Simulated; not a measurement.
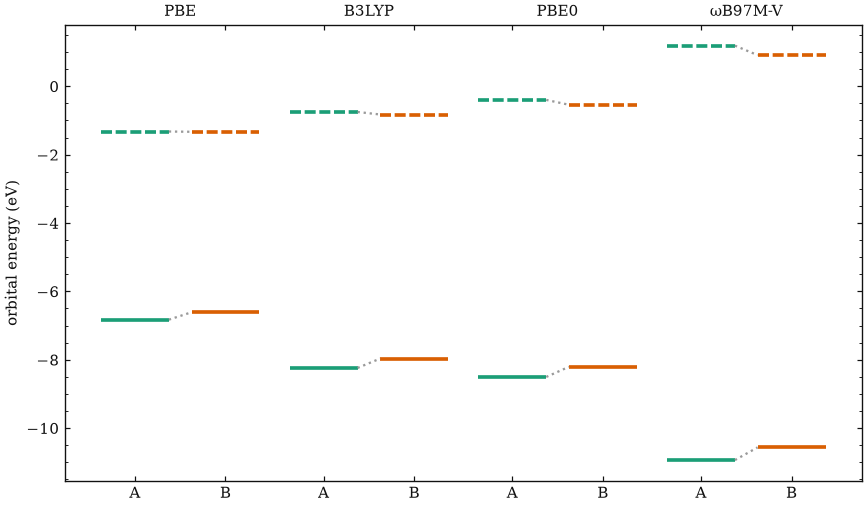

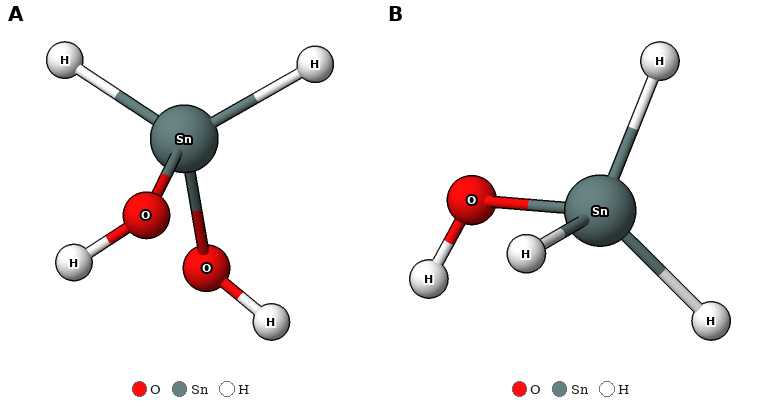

One change: A, SnH₄O₂ (SMILES [OH][SnH2][OH]), becomes B, SnH₄O (SMILES [OH][SnH3]). OH on Sn is replaced by H. HOMO (solid) and LUMO (dashed) computed in def2-TZVPP at PBE0-D4/def2-TZVP geometries, both minima by their frequencies, gas phase. Empty levels above zero depend strongly on the basis.

Question: What does the change do to HOMO and LUMO?

Answer: PBE: the HOMO rises by 0.22 eV, the LUMO hardly moves, and the separation goes from 5.50 to 5.28 eV. B3LYP: the HOMO rises by 0.27 eV, the LUMO falls by 0.07 eV, and the separation goes from 7.49 to 7.14 eV. PBE0: the HOMO rises by 0.30 eV, the LUMO falls by 0.14 eV, and the separation goes from 8.10 to 7.67 eV. ωB97M-V: the HOMO rises by 0.37 eV, the LUMO falls by 0.28 eV, and the separation goes from 12.12 to 11.48 eV.

Question: Do the functionals agree on the effect?

Answer: They agree on the direction for both levels; the HOMO shift lies between 0.22 and 0.37 eV and the LUMO shift between −0.28 and −0.01 eV, while the separations themselves differ by up to 6.6 eV between functionals.

Known limits of this run: core potentials past krypton; spin-orbit coupling is left out, and with Sn it can shift these values.
